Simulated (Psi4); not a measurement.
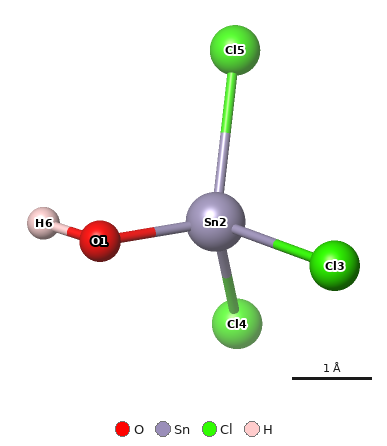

The input geometry (ball-and-stick view, seen at a tilt; atoms are numbered from 1 in the order of the input). Sticks mark near contacts.

**SnHCl₃O: single-point calculation**

- system: SnHCl₃O
- method: PBE0/def2-TZVP, RKS, dispersion D4, core potentials def2 (Psi4 1.11)

## Input (job.py)
```python
import psi4

psi4.set_memory('1600 MB')
psi4.set_num_threads(1)
psi4.set_output_file('psi4.out', False)

mol = psi4.geometry("""
O     -1.01173102     0.71003814     2.13652436
Sn     0.47602201    -0.37983495    -0.35885899
Cl     3.64943909    -2.89071405     1.12495396
Cl    -2.22118409    -2.66697048    -2.87143885
Cl     2.08814737     2.88353309    -2.71969384
H     -2.37573534     1.83820463     1.72078461
units bohr
symmetry c1
""")

psi4.set_options({
    'basis': 'def2-TZVP',
})

result, w = psi4.energy("pbe0-d4", molecule=mol, return_wfn=True)
print(f'pbe0-d4 energy: {result:.10f} Eh')
for k, v in sorted(psi4.core.scalar_variables().items()):
    print(f'{k:45s} {v:18.10f}')
```

Launched with:
```bash
python job.py
```

## Output
```
Psi4 1.11 release

   => Loading Basis Set <=

    Name: DEF2-TZVP
    Role: ORBITAL
    Keyword: BASIS

    !!!  WARNING: ECP capability is in beta. Please check occupations closely.  !!!

   => PBE0-D4(BJ,EEQ)ATM: Empirical Dispersion <=

        a1 =       0.400856
        a2 =       5.029288
       alp =      16.000000
        s6 =       1.000000
        s8 =       1.200655
        s9 =       1.000000
        ga =       3.000000
        gc =       2.000000
        wf =       6.000000

         ---------------------------------------------------------
                                   SCF
                              RKS Reference
                        1 Threads,   1525 MiB Core
         ---------------------------------------------------------

  ==> Geometry <==

    Molecular point group: c1
    Full point group: C1

    Geometry (in Bohr), charge = 0, multiplicity = 1:

       Center              X                  Y                   Z               Mass
    ------------   -----------------  -----------------  -----------------  -----------------
         O           -1.679456777836     1.230466104754     2.811832833603    15.994914619570
         SN          -0.191703747836     0.140593014754     0.316449483603   119.902201630000
         CL           2.981713332164    -2.370286085246     1.800262433603    34.968852682000
         CL          -2.888909847836    -2.146542515246    -2.196130376397    34.968852682000
         CL           1.420421612164     3.403961054754    -2.044385366397    34.968852682000
         H           -3.043461097836     2.358632594754     2.396093083603     1.007825032230

  Running in c1 symmetry.

  Rotational constants: A =      0.04989  B =      0.04871  C =      0.03427 [cm^-1]
  Rotational constants: A =   1495.62360  B =   1460.41902  C =   1027.42861 [MHz]
  Nuclear repulsion =  522.464557636642667

  Charge       = 0
  Multiplicity = 1
  Electrons    = 82
  Nalpha       = 41
  Nbeta        = 41

  ==> Algorithm <==

  SCF Algorithm Type is DF.
  DIIS enabled.
  MOM disabled.
  Fractional occupation disabled.
  Guess Type is SAD.
  Energy threshold   = 1.00e-06
  Density threshold  = 1.00e-06
  Integral threshold = 1.00e-12

  ==> Primary Basis <==

  Basis Set: DEF2-TZVP
    Blend: DEF2-TZVP
    Number of shells: 70
    Number of basis functions: 198
    Number of Cartesian functions: 227
    Spherical Harmonics?: true
    Max angular momentum: 3

  Core potential: DEF2-TZVP
    Number of shells: 4
    Number of ECP primitives: 18
    Number of ECP core electrons: 28
    Max angular momentum: 3

  ==> DFT Potential <==

   => LibXC <=

    Version 7.1.2

   => Composite Functional: PBE0-D4BJEEQATM <=

    PBE0-d4bjeeqatm Hyb-GGA Exchange-Correlation Functional

    Deriv               =              1
    GGA                 =           TRUE
    Meta                =          FALSE

    Exchange Hybrid     =           TRUE
    MP2 Hybrid          =          FALSE

   => Exchange Functionals <=

    0.7500   Perdew, Burke & Ernzerhof

   => Exact (HF) Exchange <=

    0.2500               HF

   => Correlation Functionals <=

    1.0000   Perdew, Burke & Ernzerhof

   => LibXC Density Thresholds  <==

    XC_HYB_GGA_XC_PBEH:  1.00E-15

   => Molecular Quadrature <=

    Radial Scheme          =       TREUTLER
    Pruning Scheme         =           NONE
    Nuclear Scheme         =       TREUTLER

    Blocking Scheme        =         OCTREE
    BS radius alpha        =              1
    Pruning alpha          =              1
    Radial Points          =             75
    Spherical Points       =            302
    Total Points           =         129170
    Total Blocks           =           1056
    Max Points             =            256
    Max Functions          =            178
    Weights Tolerance      =       1.00E-15

   => Loading Basis Set <=

    Name: (DEF2-TZVP AUX)
    Role: JKFIT
    Keyword: DF_BASIS_SCF

  ==> Integral Setup <==

  DFHelper Memory: AOs need 0.202 GiB; user supplied 0.644 GiB.
  SCF_SUBTYPE=INCORE selected. In-core MEM_DF algorithm will be used.
  Using in-core AOs.

  ==> MemDFJK: Density-Fitted J/K Matrices <==

    J tasked:                   Yes
    K tasked:                   Yes
    wK tasked:                   No
    Memory [MiB]:               659
    Algorithm:                 Core
    Schwarz Cutoff:           1E-12
    Mask sparsity (%):       7.5962
    Fitting Condition:        1E-10

   => Auxiliary Basis Set <=

  Basis Set: (DEF2-TZVP AUX)
    Blend: DEF2-UNIVERSAL-JKFIT
    Number of shells: 191
    Number of basis functions: 697
    Number of Cartesian functions: 887
    Spherical Harmonics?: true
    Max angular momentum: 5

  Cached 100.0% of DFT collocation blocks in 0.474 [GiB].

  Minimum eigenvalue in the overlap matrix is 1.9153134755E-03.
  Reciprocal condition number of the overlap matrix is 3.4110039343E-04.
    Using symmetric orthogonalization.

  ==> Pre-Iterations <==

  SCF Guess: Superposition of Atomic Densities via on-the-fly atomic UHF (no occupation information).

 WARNING: Atomic UHF is not converging! Try casting from a smaller basis or call Rob at CCMST.
   -------------------------
    Irrep   Nso     Nmo
   -------------------------
     A        198     198
   -------------------------
    Total     198     198
   -------------------------

  ==> Iterations <==

                           Total Energy        Delta E     RMS |[F,P]|

   @DF-RKS iter SAD: -1669.28976845683405   -1.66929e+03   0.00000e+00
   @DF-RKS iter   1: -1669.92441924442960   -6.34651e-01   5.62841e-03 DIIS/ADIIS
   @DF-RKS iter   2: -1669.26185620600540    6.62563e-01   8.30728e-03 DIIS/ADIIS
   @DF-RKS iter   3: -1670.34999334744180   -1.08814e+00   1.40931e-03 DIIS/ADIIS
   @DF-RKS iter   4: -1670.37569097273604   -2.56976e-02   3.70013e-04 DIIS/ADIIS
   @DF-RKS iter   5: -1670.37720596930399   -1.51500e-03   1.64829e-04 DIIS/ADIIS
   @DF-RKS iter   6: -1670.37770162277525   -4.95653e-04   1.91980e-05 DIIS
   @DF-RKS iter   7: -1670.37770676833748   -5.14556e-06   4.61631e-06 DIIS
   @DF-RKS iter   8: -1670.37770706578181   -2.97444e-07   1.00318e-06 DIIS
   @DF-RKS iter   9: -1670.37770708168091   -1.58991e-08   3.30753e-07 DIIS
  Energy and wave function converged.

  ==> Post-Iterations <==

   Electrons on quadrature grid:
      Ntotal   =   82.0000264907 ; deviation = 2.649e-05

    Orbital Energies [Eh]
    ---------------------

    Doubly Occupied:

       1A   -101.713545     2A   -101.713415     3A   -101.713146
       4A    -19.258988     5A     -9.540138     6A     -9.540013
       7A     -9.539746     8A     -7.272428     9A     -7.272114
      10A     -7.271847    11A     -7.266731    12A     -7.266725
      13A     -7.266642    14A     -7.266581    15A     -7.266465
      16A     -7.266311    17A     -5.218132    18A     -3.552937
      19A     -3.552230    20A     -3.552098    21A     -1.214259
      22A     -1.126601    23A     -1.125549    24A     -1.119649
      25A     -1.118932    26A     -1.029998    27A     -0.862193
      28A     -0.840831    29A     -0.839925    30A     -0.609335
      31A     -0.511688    32A     -0.450482    33A     -0.438886
      34A     -0.405072    35A     -0.386929    36A     -0.361324
      37A     -0.360342    38A     -0.360222    39A     -0.351891
      40A     -0.351187    41A     -0.346833

    Virtual:

      42A     -0.081152    43A     -0.002978    44A      0.027085
      45A      0.030631    46A      0.074162    47A      0.093098
      48A      0.095082    49A      0.117103    50A      0.163534
      51A      0.199273    52A      0.201343    53A      0.207911
      54A      0.209608    55A      0.227414    56A      0.300879
      57A      0.309455    58A      0.324706    59A      0.335966
      60A      0.337820    61A      0.338918    62A      0.347660
      63A      0.356845    64A      0.372114    65A      0.408453
      66A      0.415832    67A      0.417451    68A      0.441727
      69A      0.454682    70A      0.458397    71A      0.473164
      72A      0.493321    73A      0.502382    74A      0.518373
      75A      0.526768    76A      0.532309    77A      0.548498
      78A      0.551821    79A      0.585107    80A      0.597684
      81A      0.632597    82A      0.692757    83A      0.706411
      84A      0.775744    85A      0.777042    86A      0.784606
      87A      0.838217    88A      0.891019    89A      0.902857
      90A      0.914663    91A      0.935495    92A      0.936642
      93A      0.948648    94A      0.985157    95A      1.004134
      96A      1.051788    97A      1.085471    98A      1.098820
      99A      1.146211   100A      1.283811   101A      1.293999
     102A      1.330587   103A      1.425999   104A      1.546478
     105A      1.666590   106A      1.741639   107A      1.744808
     108A      1.755892   109A      1.766565   110A      1.784379
     111A      1.789346   112A      1.805126   113A      1.827485
     114A      1.833738   115A      1.852167   116A      1.867128
     117A      1.894549   118A      1.916601   119A      1.928708
     120A      1.932132   121A      1.951912   122A      1.961867
     123A      2.009543   124A      2.040509   125A      2.051760
     126A      2.054689   127A      2.067614   128A      2.072226
     129A      2.080350   130A      2.080678   131A      2.081064
     132A      2.081324   133A      2.081406   134A      2.087458
     135A      2.108844   136A      2.109883   137A      2.132235
     138A      2.137941   139A      2.150210   140A      2.176913
     141A      2.213067   142A      2.213320   143A      2.228482
     144A      2.242498   145A      2.257650   146A      2.264494
     147A      2.269301   148A      2.276295   149A      2.293848
     150A      2.302507   151A      2.304072   152A      2.380932
     153A      2.384921   154A      2.494265   155A      2.553803
     156A      2.583725   157A      2.593025   158A      2.632809
     159A      2.675083   160A      2.686582   161A      2.713369
     162A      2.730940   163A      2.890493   164A      2.900610
     165A      2.999662   166A      3.609578   167A      3.923420
     168A      4.026710   169A      5.073749   170A      5.098124
     171A      5.198038   172A      5.305494   173A      5.344741
     174A      5.412088   175A      6.161126   176A      6.353332
     177A      6.504479   178A      6.530101   179A      6.914914
     180A      6.969668   181A     10.724107   182A     10.727604
     183A     10.764752   184A     10.766526   185A     10.768642
     186A     10.781022   187A     10.939733   188A     10.959362
     189A     10.984083   190A     24.959026   191A     25.020617
     192A     25.039487   193A     36.631516   194A     36.930357
     195A     36.949033   196A     37.260017   197A     43.744822
     198A    113.679685

    Final Occupation by Irrep:
              A
    DOCC [    41 ]
    NA   [    41 ]
    NB   [    41 ]

  @DF-RKS Final Energy: -1670.37770708168091

   => Energetics <=

    Nuclear Repulsion Energy =            522.4645576366426667
    One-Electron Energy =               -3429.0611555175223657
    Two-Electron Energy =                1320.6417007594429833
    DFT Exchange-Correlation Energy =     -84.4154195947166528
    Empirical Dispersion Energy =          -0.0073903655273077
    VV10 Nonlocal Energy =                  0.0000000000000000
    Total Energy =                      -1670.3777070816809101

Computation Completed

Properties will be evaluated at   0.000000,   0.000000,   0.000000 [a0]

Properties computed using the SCF density matrix

 Multipole Moments:

 ------------------------------------------------------------------------------------
     Multipole            Electronic (a.u.)      Nuclear  (a.u.)        Total (a.u.)
 ------------------------------------------------------------------------------------

 L = 1.  Multiply by 2.5417464519 to convert [e a0] to [Debye]
 Dipole X            :         -5.6939675            5.0282289           -0.6657387
 Dipole Y            :          4.1502583           -3.6233405            0.5269178
 Dipole Z            :          9.9554531           -9.6316619            0.3237912
 Magnitude           :                                                    0.9086755

 ------------------------------------------------------------------------------------

	total time  =          9 seconds =       0.15 minutes
```

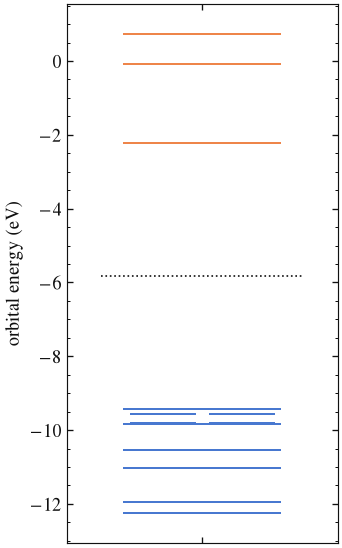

Orbital energies near the frontier; the dotted line parts filled from empty levels, and levels within 0.02 eV of each other stand side by side. Highest filled −9.44 eV, lowest empty −2.21 eV, 7.23 eV apart.

## Key numbers

```tsv
quantity	value
outcome	converged
total energy	−1670.377707 hartree
dispersion energy	−0.007390 hartree
basis functions	198
HOMO	−9.44 eV
LUMO	−2.21 eV
dipole moment	2.31 D
hardware	1 thread of AMD EPYC (Zen 5), 32 GiB of memory available, shared host
wall time	9.6 s
peak memory	0.93 GiB
```
